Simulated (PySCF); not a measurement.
**NMR shielding calculation of C2H7FOSi2**

System: C2H7FOSi2.
Method: GIAO PBE0/pcSseg-1 NMR shielding, non-relativistic, gas phase (PySCF 2.14.0).

The geometry comes from this level: GFN2-xTB, MD frame at 1000 fs, 200 K. It belongs to a series of runs on one base structure; here: MD frame at 1000 fs, 200 K. Figures and captions count atoms from 1; the log counts them from 0 in places.

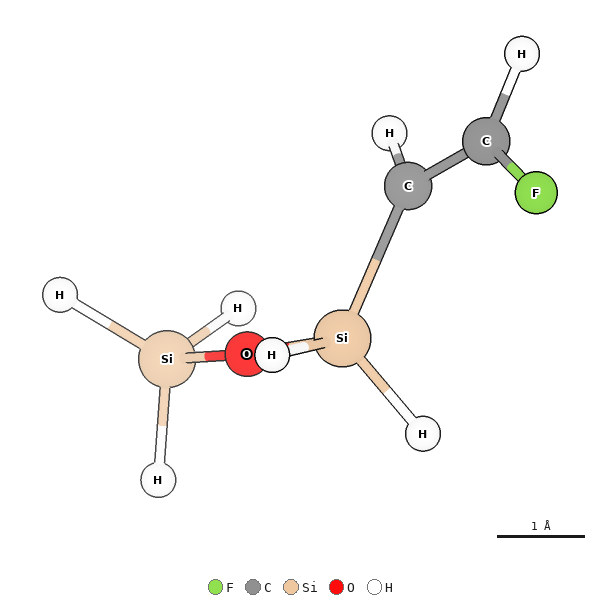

**Figure 1.** The structure as given in the input (ball-and-stick view, seen at a tilt). Bond lengths as drawn: C–C 1.32 Å, C–F 1.35 Å, C–H 1.09 to 1.10 Å, C–Si 1.92 Å, H–Si 1.42 to 1.48 Å and O–Si 1.63 to 1.65 Å.

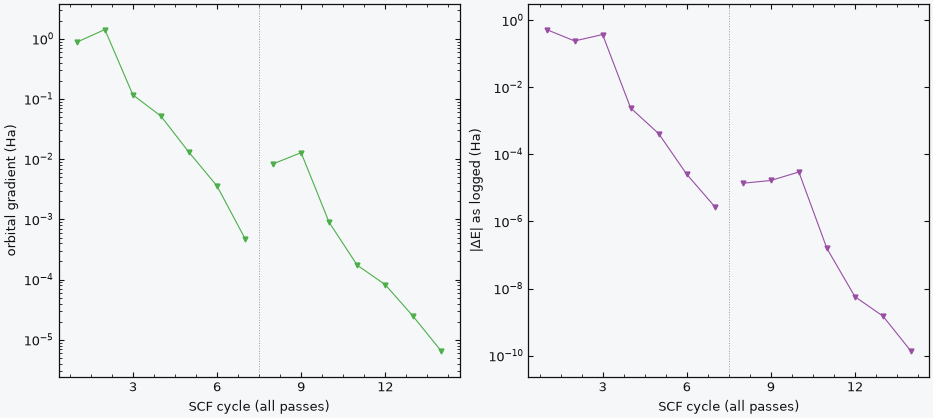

**Figure 2.** Convergence of the self-consistent field: orbital gradient and size of the energy change against the SCF cycle. The dotted line marks the change from a coarse to the final integration grid. The first 7 cycles use a coarse grid, the final grid takes over at cycle 8, and the field converges after 14 cycles in all.

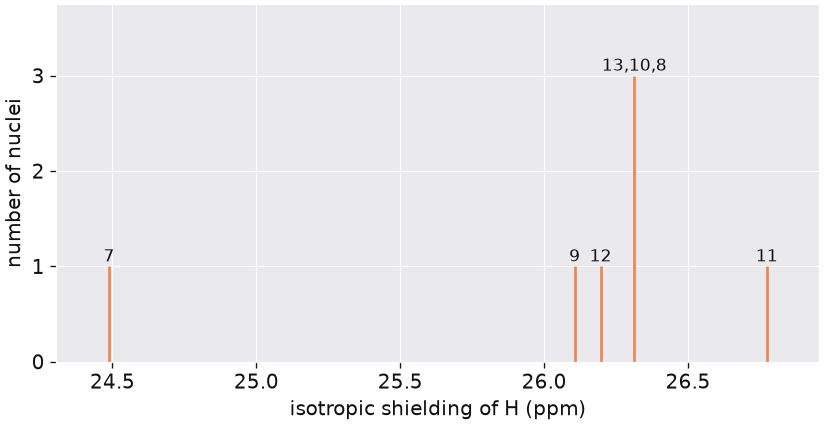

**Figure 3.** Isotropic shieldings of the hydrogen nuclei in this fixed geometry, labelled by atom number; shielding grows to the right, so chemical shift grows to the left. The least shielded is H7 (24.5 ppm), the most shielded H11 (26.8 ppm).

The input and output of the run follow.

## The input
```
{"job": {"kind": "nmr", "xc": "PBE0", "basis": "pcSseg-1", "pop": false}, "charge": 0, "multiplicity": 1}
F      2.566900    -1.466400     1.402300
C      2.185100    -0.583900     0.452700
C      0.950100    -0.227600     0.134600
Si    -0.671800    -0.867300     0.943800
O     -1.957700    -0.119600     0.239000
Si    -3.109200     0.592400    -0.670300
H      3.105700    -0.200600     0.002100
H      0.869400     0.389600    -0.773300
H     -0.940800    -2.287600     0.786000
H     -0.805200    -0.461200     2.318400
H     -4.225400    -0.265800    -0.476800
H     -3.210500     1.987600    -0.190800
H     -2.655900     0.439000    -2.065400
```

The first line tells a small driver script what to run in PySCF; the rest is the geometry in Å.

Launched with:
```bash
OMP_NUM_THREADS=1 python <driver script> task.json out
```

## Log
```
coarse grid: 11936 points
cycle   1  E = -833.7548195420  dE =  5.284e-01  |g| = 8.774e-01  |ddm| = 3.247e+00
cycle   2  E = -833.5136915752  dE =  2.411e-01  |g| = 1.424e+00  |ddm| = 1.870e+00
cycle   3  E = -833.8880436436  dE = -3.744e-01  |g| = 1.170e-01  |ddm| = 1.387e+00
cycle   4  E = -833.8904615734  dE = -2.418e-03  |g| = 5.191e-02  |ddm| = 1.446e-01
cycle   5  E = -833.8908774430  dE = -4.159e-04  |g| = 1.304e-02  |ddm| = 4.000e-02
cycle   6  E = -833.8909029944  dE = -2.555e-05  |g| = 3.588e-03  |ddm| = 1.078e-02
cycle   7  E = -833.8909057540  dE = -2.760e-06  |g| = 4.794e-04  |ddm| = 3.046e-03
final grid: 106688 points
cycle   8  E = -833.9412484560  dE = -1.376e-05  |g| = 8.361e-03  |ddm| = 1.502e-02
cycle   9  E = -833.9412317842  dE =  1.667e-05  |g| = 1.283e-02  |ddm| = 1.485e-02
cycle  10  E = -833.9412615882  dE = -2.980e-05  |g| = 8.915e-04  |ddm| = 9.348e-03
cycle  11  E = -833.9412617455  dE = -1.572e-07  |g| = 1.736e-04  |ddm| = 8.378e-04
cycle  12  E = -833.9412617512  dE = -5.712e-09  |g| = 8.240e-05  |ddm| = 1.919e-04
cycle  13  E = -833.9412617527  dE = -1.501e-09  |g| = 2.443e-05  |ddm| = 7.360e-05
cycle  14  E = -833.9412617528  dE = -1.353e-10  |g| = 6.476e-06  |ddm| = 1.940e-05
converged SCF energy = -833.9412617528

GIAO shielding tensors (ppm)
atom      isotropic    diamagn.    paramagn.     s11        s22        s33       span
  0 F      249.295     472.752    -223.457    108.040    268.238    371.606    263.566
  1 C       15.435     246.804    -231.369    -95.043     65.604     75.744    170.786
  2 C       79.324     262.789    -183.466    -27.999    117.563    148.407    176.406
  3 Si     382.094     878.843    -496.749    348.512    363.273    434.496     85.985
  4 O      337.582     399.070     -61.489    238.076    369.968    404.700    166.624
  5 Si     389.527     880.107    -490.580    352.921    359.446    456.214    103.293
  6 H       24.488      28.715      -4.227     20.970     24.700     27.793      6.823
  7 H       26.327      33.725      -7.399     24.944     25.402     28.635      3.691
  8 H       26.106      28.933      -2.827     22.250     25.477     30.591      8.342
  9 H       26.307      29.331      -3.024     22.353     25.737     30.831      8.478
 10 H       26.774      28.622      -1.848     23.060     25.271     31.991      8.931
 11 H       26.196      28.879      -2.683     22.838     24.650     31.101      8.263
 12 H       26.306      30.055      -3.749     22.865     25.207     30.847      7.982
```

## Results in brief

| quantity | value |
| --- | --- |
| outcome | converged |
| total energy | −833.941262 hartree |
| HOMO | −7.85 eV |
| LUMO | −0.39 eV |
| dipole moment | 1.71 D |
| isotropic shielding, F | 249.3 ppm |
| isotropic shielding, C | 15.4 to 79.3 ppm |
| isotropic shielding, Si | 382.1 to 389.5 ppm |
| isotropic shielding, O | 337.6 ppm |
| isotropic shielding, H | 24.5 to 26.8 ppm |
| hardware | 1 CPU thread, shared host |
| wall time | 40 s |
| peak memory | 0.8 GiB |

Hardware: one thread of Intel Xeon at 2.5 GHz. The machine was shared with other jobs.
